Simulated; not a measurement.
MoS2 (2H monolayer), computed twice by G0W0.

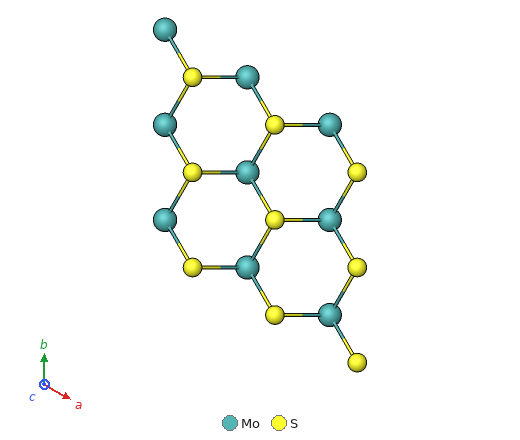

The structure (molybdenum teal, sulfur yellow). 3×3×1 cells are drawn.

The cell holds 3 atoms: 1 Mo and 2 S. Cell: a = 3.185 Å, b = 3.185 Å, c = 29.500 Å, α = 90.0°, β = 90.0°, γ = 120.0°. Vacuum lies along c.

```xyz
3
Lattice="3.1845 0.0000 0.0000 -1.5923 2.7579 0.0000 0.0000 0.0000 29.5000" Properties=species:S:1:pos:R:3
Mo    0.0000    1.8386   14.7500
S     1.5923    0.9193   16.3126
S     1.5923    0.9193   13.1874
```

The structure was relaxed with PBE. The runs that relaxed it are not among those shown. PAW set soft_2, made with PBE.

The first (start PBE, 12×12×1 mesh, 195 empty bands, screening to 48 eV; 1 × NVIDIA H100 80GB HBM3 (shared by 3 runs) with 3 threads of AMD EPYC 7R13 (Zen 3), shared host) gave, on its mesh: starting gap 1.66 eV, G0W0 gap 2.42 eV, mean of 1 + 4πα/V (set by the cell height) 3.02, 35 s.

The second gave: starting gap 1.66 eV, G0W0 gap 2.41 eV, mean of 1 + 4πα/V (set by the cell height) 3.05, 26 s.

Question: What was changed in the input? Choose among start, files, mesh, bands and cutoff, frequency model or another key.

Changed: empty bands from 195 to 87 and screening cutoff (eV) from 48.0 to 28.0. The starting gap stayed, which rules out the functional and points to the GW step. Other changes could give like numbers; this is the one that was made.

Limits: not at the basis limit; no spin-orbit coupling.

[Paths, hosts, dates, memory and timing lines, banners, echoed tables and standing remarks are left out of the program output.]

[Logs are printed without paths, hosts, clocks, repeated set-up lines and the standing remarks that a program may print on its own settings, such as how far it seeks lower states.]

[Runs of the session that timed out or met a known fault of the program may be left out.]

[Cells called generated may have been cut or substituted from an entry of the Crystallography Open Database or the Materials Project.]

[Hosts, paths, dates, database ids (printed as entryN), source tags and the programs' standing remarks are cut or masked in the printed files.]
